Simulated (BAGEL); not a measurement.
**AlNH6 (Al(NH3)H3) at HF/3-21G (density fitting with qzvpp-jkfit)**

Aim: the energy change on altering one bond length of AlNH6 (Al(NH3)H3) at HF/3-21G (density fitting with qzvpp-jkfit), from 2 runs. 

The calculation is run with BAGEL 1.2.2.

4 further runs of the same task are left out: 1 that didn't finish, 3 set aside as unsound or not needed.

## Step 1: The system as given

AlNH6 has 8 atoms, charge 0, and is taken as a singlet. As SMILES, `[H][Al]([H])([H])<-[NH3]`. Geometry: a GFN2-xTB relaxation, a rough one for these elements and not checked as a minimum.

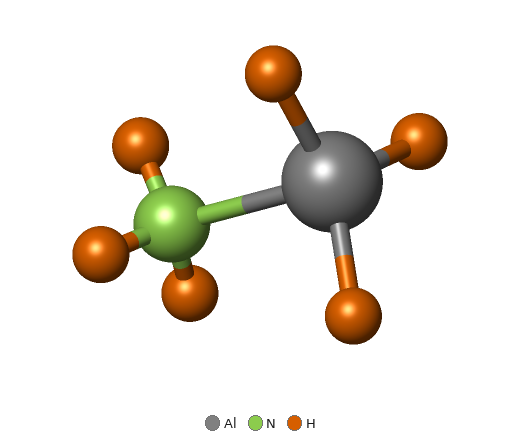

Viewed from a chosen angle; aluminium grey, nitrogen green, hydrogen orange.

## Step 2: The energy at HF/3-21G (density fitting with qzvpp-jkfit)

input.json reads:

```json
{ "bagel" : [

{
  "title" : "molecule",
  "basis" : "3-21g",
  "df_basis" : "qzvpp-jkfit",
  "angstrom" : true,
  "geometry" : [
    { "atom" : "Al", "xyz" : [   -0.003210,    0.003300,   -1.081610 ] },
    { "atom" : "N", "xyz" : [    0.001320,   -0.005080,    0.971240 ] },
    { "atom" : "H", "xyz" : [   -0.947740,    0.031660,    1.336200 ] },
    { "atom" : "H", "xyz" : [    0.509990,    0.801710,    1.326690 ] },
    { "atom" : "H", "xyz" : [    0.448970,   -0.846490,    1.328250 ] },
    { "atom" : "H", "xyz" : [    1.552450,   -0.025230,   -1.294610 ] },
    { "atom" : "H", "xyz" : [   -0.753790,    1.367490,   -1.284780 ] },
    { "atom" : "H", "xyz" : [   -0.807980,   -1.327350,   -1.301380 ] }
  ]
},
{ "title" : "hf" },
{ "title" : "print", "file" : "orbitals.molden", "orbitals" : true }

]}
```

The run is started by

```sh
$ BAGEL_NUM_THREADS=1 BAGEL input.json > input.out
```

Standard output:

```text
* using 1 threads per process

  ===============================================================
  ===============================================================

  *** Geometry ***

  { "atom" : "Al", "xyz" : [     -0.006066,      0.006236,     -2.043947 ] },
  { "atom" : "N", "xyz" : [      0.002494,     -0.009600,      1.835378 ] },
  { "atom" : "H", "xyz" : [     -1.790969,      0.059829,      2.525052 ] },
  { "atom" : "H", "xyz" : [      0.963741,      1.515012,      2.507081 ] },
  { "atom" : "H", "xyz" : [      0.848430,     -1.599634,      2.510029 ] },
  { "atom" : "H", "xyz" : [      2.933705,     -0.047678,     -2.446458 ] },
  { "atom" : "H", "xyz" : [     -1.424457,      2.584182,     -2.427882 ] },
  { "atom" : "H", "xyz" : [     -1.526861,     -2.508328,     -2.459252 ] },

  Number of auxiliary basis functions:      313

  Since a DF basis is specified, we compute 2- and 3-index integrals:
    o Being stored without compression. Storage requirement is 0.003 GB

  Number of basis functions:       34
  Number of electrons      :       26

    * METHOD: MOLECULE                             0.07

  *** RHF ***

  === Nuclear Repulsion ===
    62.5849488281

      * DIIS with orbital gradients will be used.

  === RHF iteration (3-21g) ===
      0       -298.16220763          0.02549761           0.01
      1       -298.21285087          0.01067224           0.01
      2       -298.22137940          0.00179427           0.01
      3       -298.22179360          0.00012766           0.01
      4       -298.22179859          0.00002925           0.01
      5       -298.22179881          0.00000512           0.01
      6       -298.22179882          0.00000068           0.01
      7       -298.22179882          0.00000009           0.01
      8       -298.22179882          0.00000002           0.01
      9       -298.22179882          0.00000000           0.01
    * SCF iteration converged.

    * Permanent dipole moment:
           (   -0.005979,     0.007914,    -2.243900) a.u.

    * METHOD: HF                                   0.18

    * METHOD: PRINT                                0.00

  ===============================================================
```

Wall time 0.39 s (1 thread of Arm Neoverse V1, shared host).

## Step 3: The distorted shape at the same level

input.json reads:

```json
{ "bagel" : [

{
  "title" : "molecule",
  "basis" : "3-21g",
  "df_basis" : "qzvpp-jkfit",
  "angstrom" : true,
  "geometry" : [
    { "atom" : "Al", "xyz" : [      -0.008646,       0.013356,      -3.545011 ] },
    { "atom" : "N", "xyz" : [       0.001320,      -0.005080,       0.971240 ] },
    { "atom" : "H", "xyz" : [      -0.947740,       0.031660,       1.336200 ] },
    { "atom" : "H", "xyz" : [       0.509990,       0.801710,       1.326690 ] },
    { "atom" : "H", "xyz" : [       0.448970,      -0.846490,       1.328250 ] },
    { "atom" : "H", "xyz" : [       1.547014,      -0.015174,      -3.758011 ] },
    { "atom" : "H", "xyz" : [      -0.759226,       1.377546,      -3.748181 ] },
    { "atom" : "H", "xyz" : [      -0.813416,      -1.317294,      -3.764781 ] }
  ]
},

{
  "title" : "hf"
},

{
  "title" : "print",
  "file" : "orbitals.molden",
  "orbitals" : true
}

]}
```

The run is started by

```sh
$ BAGEL_NUM_THREADS=1 BAGEL input.json > input.out
```

Standard output:

```text
* using 1 threads per process

  ===============================================================
  ===============================================================

  *** Geometry ***

  { "atom" : "Al", "xyz" : [     -0.016339,      0.025239,     -6.699100 ] },
  { "atom" : "N", "xyz" : [      0.002494,     -0.009600,      1.835378 ] },
  { "atom" : "H", "xyz" : [     -1.790969,      0.059829,      2.525052 ] },
  { "atom" : "H", "xyz" : [      0.963741,      1.515012,      2.507081 ] },
  { "atom" : "H", "xyz" : [      0.848430,     -1.599634,      2.510029 ] },
  { "atom" : "H", "xyz" : [      2.923433,     -0.028675,     -7.101612 ] },
  { "atom" : "H", "xyz" : [     -1.434729,      2.603185,     -7.083036 ] },
  { "atom" : "H", "xyz" : [     -1.537133,     -2.489325,     -7.114405 ] },

  Number of auxiliary basis functions:      313

  Since a DF basis is specified, we compute 2- and 3-index integrals:
    o Being stored without compression. Storage requirement is 0.003 GB

  Number of basis functions:       34
  Number of electrons      :       26

    * METHOD: MOLECULE                             0.07

  *** RHF ***

  === Nuclear Repulsion ===
    43.5453363601

      * DIIS with orbital gradients will be used.

  === RHF iteration (3-21g) ===
      0       -298.07676838          0.03058691           0.01
      1       -298.14249259          0.01298579           0.01
      2       -298.15641071          0.00157419           0.01
      3       -298.15684760          0.00017011           0.01
      4       -298.15685893          0.00003961           0.01
      5       -298.15685959          0.00000897           0.01
      6       -298.15685963          0.00000090           0.01
      7       -298.15685963          0.00000014           0.01
      8       -298.15685963          0.00000002           0.01
      9       -298.15685963          0.00000001           0.01
    * SCF iteration converged.

    * Permanent dipole moment:
           (   -0.005033,     0.003547,    -1.425701) a.u.

    * METHOD: HF                                   0.13

    * METHOD: PRINT                                0.00

  ===============================================================
```

Wall time 0.32 s (1 thread of Arm Neoverse V1, shared host).

## Step 4: What came out

At HF/3-21G (density fitting with qzvpp-jkfit):

```
                                                          quantity          value
                                         first shape: total energy  -298.22180 Eh
                                        first shape: dipole moment         5.70 D
                                          first shape: HOMO energy      -10.43 eV
                                          first shape: LUMO energy        3.42 eV
                                        first shape: HOMO–LUMO gap       13.85 eV
                                     distorted shape: total energy  -298.15686 Eh
                                    distorted shape: dipole moment         3.62 D
                                      distorted shape: HOMO energy      -11.28 eV
                                      distorted shape: LUMO energy        1.26 eV
                                    distorted shape: HOMO–LUMO gap       12.54 eV
energy change with the Al1–N2 bond stretched from 2.053 to 4.516 Å       1.767 eV
```

In words: With the Al1–N2 bond stretched from 2.053 to 4.516 Å the energy rises by 1.77 eV (170 kJ/mol). The first shape isn't relaxed at this level, so the change isn't measured from a minimum.
